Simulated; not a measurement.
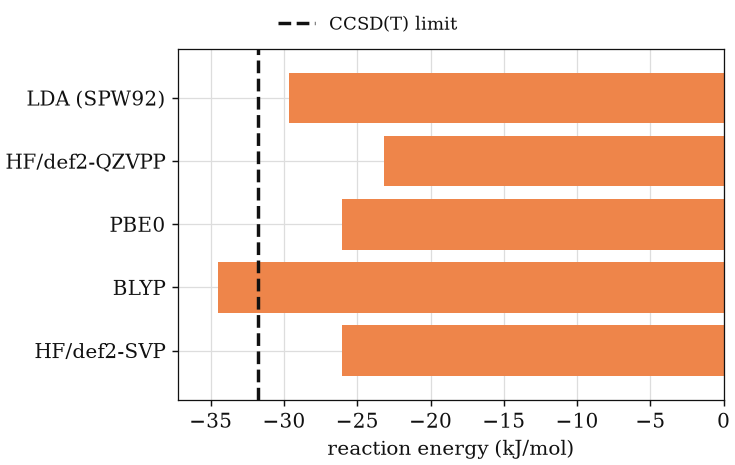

Electronic reaction energy of SnNH₂Cl ([NH2][Sn][Cl]) [singlet] + CH₄O (CO) → CH₃ClOSn (C[O][Sn][Cl]) [singlet] + NH₃ (N) (SMILES in brackets) at several levels (functionals in def2-TZVPP unless a basis is named), isolated molecules at PBE0-D4 triple-zeta geometries, minima by their frequencies, no zero-point or thermal terms. The line is frozen-core CCSD(T) at the basis limit (MP2 extrapolated from triple and quadruple zeta, plus CCSD(T) less MP2 in a smaller set). The distance of HF/def2-SVP to the limit includes basis error. Core potentials past Kr.

**What range do the values span, the line included?**

From −34.5 kJ/mol (BLYP) to −23.2 kJ/mol (HF/def2-QZVPP).

**Which level comes closest to the line (CCSD(T) limit), and which misses most?**

Closest LDA (SPW92) (−29.7 kJ/mol), against −31.8 kJ/mol; farthest HF/def2-QZVPP (−23.2 kJ/mol).

Note: outer-core shells are correlated without core-valence functions, which makes the correlated values less sure; spin-orbit coupling is left out, and with Sn it can shift these values; one conformer of each flexible molecule.
